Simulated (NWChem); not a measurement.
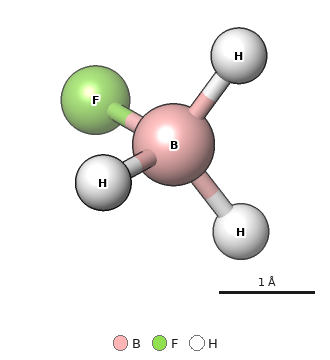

Figure 1. The structure as given in the input (ball-and-stick view, seen at a tilt). Bond lengths as drawn: B–F 1.45 Å and B–H 1.23 Å.

# Run report: BH3F (charge −1), energy and gradient calculation (part 1 of 2)

BH3F, charge −1, computed with SVWN5/plane waves, RKS, core potentials default pseudopotentials (NWChem 7.3.0).

The geometry comes from this level: GFN2-xTB.

Input:
```
echo
START nw
TITLE "BFH3 gradient"
memory 2200 mb
charge -1

GEOMETRY units angstrom noautosym noautoz
  B     -0.035750     0.029280    -0.033890
  F      0.855550    -0.717910     0.826970
  H     -1.067340     0.264210     0.588100
  H     -0.274560    -0.651290    -1.027540
  H      0.522090     1.075700    -0.353640
END

NWPW
  simulation_cell
    sc 12
    boundary_conditions aperiodic
  end
  cutoff 20
  xc vosko
  lmbfgs
END

TASK pspw gradient
```

Launch command:
```bash
nwchem nw.nw > nw.out
```

Output:
```
============================== echo of input deck ==============================
echo
START nw
TITLE "BFH3 gradient"
memory 2200 mb
charge -1

GEOMETRY units angstrom noautosym noautoz
  B     -0.035750     0.029280    -0.033890
  F      0.855550    -0.717910     0.826970
  H     -1.067340     0.264210     0.588100
  H     -0.274560    -0.651290    -1.027540
  H      0.522090     1.075700    -0.353640
END

NWPW
  simulation_cell
    sc 12
    boundary_conditions aperiodic
  end
  cutoff 20
  xc vosko
  lmbfgs
END

TASK pspw gradient
================================================================================

             Northwest Computational Chemistry Package (NWChem) 7.3.0
             --------------------------------------------------------

           Job information
           ---------------

    nwchem branch   = 7.3.0
    use scalapack   = T
    input           = nw.nw
    prefix          = nw.
    data base       = ./nw.db
    status          = startup
    nproc           =        1

           Memory information
           ------------------

    heap     =     72089598 doubles =      550.0 Mbytes
    stack    =     72089595 doubles =      550.0 Mbytes
    global   =    144179200 doubles =     1100.0 Mbytes (distinct from heap & stack)
    total    =    288358393 doubles =     2200.0 Mbytes
    verify   = yes
    hardfail = no

           Directory information
           ---------------------

  0 permanent = .
  0 scratch   = .

                                NWChem Input Module
                                -------------------

                                   BFH3 gradient
                                   -------------

 Scaling coordinates for geometry "geometry" by  1.889725989
 (inverse scale =  0.529177249)

                             Geometry "geometry" -> ""
                             -------------------------

 Output coordinates in angstroms (scale by  1.889725989 to convert to a.u.)

  No.       Tag          Charge          X              Y              Z
 ---- ---------------- ---------- -------------- -------------- --------------
    1 B                    5.0000    -0.42994941     0.36023118    -0.41507824
    2 F                    9.0000     0.46135059    -0.38695882     0.44578176
    3 H                    1.0000    -1.46153941     0.59516118     0.20691176
    4 H                    1.0000    -0.66875941    -0.32033882    -1.40872824
    5 H                    1.0000     0.12789059     1.40665118    -0.73482824

      Atomic Mass
      -----------

      B                 11.009310
      F                 18.998400
      H                  1.007825

 Effective nuclear repulsion energy (a.u.)      30.2846257418

            Nuclear Dipole moment (a.u.)
            ----------------------------
        X                 Y               Z
 ---------------- ---------------- ----------------
    -0.0000000000     0.0000000000     0.0000000000

            XYZ format geometry
            -------------------
     5
 geometry
 B                    -0.42994941     0.36023118    -0.41507824
 F                     0.46135059    -0.38695882     0.44578176
 H                    -1.46153941     0.59516118     0.20691176
 H                    -0.66875941    -0.32033882    -1.40872824
 H                     0.12789059     1.40665118    -0.73482824

 ==============================================================================
                                internuclear distances
 ------------------------------------------------------------------------------
       center one      |      center two      | atomic units |  angstroms
 ------------------------------------------------------------------------------
    2 F                |   1 B                |     2.73442  |     1.44699
    3 H                |   1 B                |     2.31924  |     1.22729
    4 H                |   1 B                |     2.32025  |     1.22782
    5 H                |   1 B                |     2.32092  |     1.22818
 ------------------------------------------------------------------------------
                         number of included internuclear distances:          4
 ==============================================================================

 ==============================================================================
                                 internuclear angles
 ------------------------------------------------------------------------------
        center 1       |       center 2       |       center 3       |  degrees
 ------------------------------------------------------------------------------
    2 F                |   1 B                |   3 H                |   108.37
    2 F                |   1 B                |   4 H                |   108.36
    2 F                |   1 B                |   5 H                |   108.37
    3 H                |   1 B                |   4 H                |   110.66
    3 H                |   1 B                |   5 H                |   110.53
    4 H                |   1 B                |   5 H                |   110.48
 ------------------------------------------------------------------------------
                            number of included internuclear angles:          6
 ==============================================================================

          ****************************************************
          *                                                  *
          *               NWPW PSPW Calculation              *
          *                                                  *
          * [ (Grassmann/Stiefel manifold implementation)  ] *
          *                                                  *
          *      [ NorthWest Chemistry implementation ]      *
          *                                                  *
          *            version #5.10   06/12/02              *
          *                                                  *
          *    and was based upon algorithms and code        *
          *                                                  *
          ****************************************************
          ================ input data ========================
  NWCHEM_NWPW_LIBRARY set to: <[file]
 Generating 1d pseudopotential for B

 Generated formatted_filename: ./B.vpp
  NWCHEM_NWPW_LIBRARY set to: <[file]
 Generating 1d pseudopotential for F

 Generated formatted_filename: ./F.vpp
  NWCHEM_NWPW_LIBRARY set to: <[file]
 Generating 1d pseudopotential for H

 Generated formatted_filename: ./H.vpp
 random planewave guess, initial psi:nw.movecs
 -   spin, nalpha, nbeta:                    1                    7                    0

 input psi filename:./nw.movecs

 Warning - K.S. orbitals are not orthonormal. Applying Gram-Schmidt orthonormalization.
         - exact norm=0.700000E+01 norm=0.459109E+01 corrected norm=0.700000E+01 (error=0.240891E+01)

 number of processors used:         1
 processor grid           :   1 x   1
 parallel mapping         :2d-hilbert
 parallel mapping         :  balanced
 number of threads        :         1
 parallel io              :       off

 options:
      boundary conditions  = aperiodic   (version4)
      electron spin        = restricted

 elements involved in the cluster:
      1: B   valence charge:  3.0000  lmax=  2
             comment    : Hamann pseudopotential
             pseudpotential type            :   0
             highest angular component      :   2
             local potential used           :   2
             number of non-local projections:   4
             aperiodic cutoff radius        :  1.000
             cutoff =   1.100   0.900   1.100

      2: F   valence charge:  7.0000  lmax=  1
             comment    : Troullier-Martins pseudopotential
             pseudpotential type            :   0
             highest angular component      :   1
             local potential used           :   1
             number of non-local projections:   1
             aperiodic cutoff radius        :  1.000
             cutoff =   1.200   1.200

      3: H   valence charge:  1.0000  lmax=  1
             pseudpotential type            :   0
             highest angular component      :   1
             local potential used           :   1
             number of non-local projections:   1
             aperiodic cutoff radius        :  1.000
             cutoff =   0.800   0.800

 total charge:  -1.000

 atomic composition:
     B   :    1     F   :    1     H   :    3

 number of electrons: spin up=     7 (   7 per task)  down=     7 (   7 per task) (Fourier space)
 number of orbitals : spin up=     7 (   7 per task)  down=     7 (   7 per task) (Fourier space)

 supercell:
      cell_name:  cell_default
      lattice:    a1=<  12.000   0.000   0.000 >
                  a2=<   0.000  12.000   0.000 >
                  a3=<   0.000   0.000  12.000 >
      reciprocal: b1=<   0.524   0.000   0.000 >
                  b2=<   0.000   0.524   0.000 >
                  b3=<   0.000   0.000   0.524 >
      lattice:    a=      12.000 b=     12.000 c=      12.000
                  alpha=  90.000 beta=  90.000 gamma=  90.000
                  omega=      1728.0

      density cutoff= 20.000  fft= 28x 28x 28(     3625 waves     3625 per task)
      wavefnc cutoff= 10.000  fft= 28x 28x 28(     1277 waves     1277 per task)

 technical parameters:
      time step=      5.80     fictitious mass=  400000.0
      tolerance=0.100E-06 (energy)   0.100E-06 (density)
      maximum iterations =      1000 (   10 inner    100 outer )

== Energy Calculation ==

          ============ Grassmann lmbfgs iteration ============
    iter.           Energy         DeltaE       DeltaRho
    ------------------------------------------------------
     -  15 steepest descent iterations performed
      10   -0.2576533168E+02   -0.15930E+00    0.30368E+01
     -  10 steepest descent iterations performed
      20   -0.2653718706E+02   -0.10754E-01    0.32824E-01
     -  10 steepest descent iterations performed
      30   -0.2656342289E+02   -0.11221E-03    0.35937E-03
      40   -0.2656363953E+02   -0.10214E-05    0.45473E-05
      50   -0.2656364175E+02   -0.99448E-07    0.43719E-07
  *** tolerance ok. iteration terminated

==  Summary Of Results  ==

 number of electrons: spin up=    7.00000  down=    7.00000 (real space)

 total     energy    :  -0.2656364175E+02 (   -0.53127E+01/ion)
 total orbital energy:  -0.3769829607E+01 (   -0.53855E+00/electron)
 hartree   energy    :   0.4219093509E+02 (    0.60273E+01/electron)
 exc-corr  energy    :  -0.6259959459E+01 (   -0.89428E+00/electron)
 ion-ion   energy    :   0.1746023359E+02 (    0.34920E+01/ion)
```

Time and hardware: the NWChem run behind this (5 atoms in its input) took 5.1 s (wall time) on one thread of Intel Xeon 6975P-C (Granite Rapids). The host was shared with other jobs, which can slow a run.
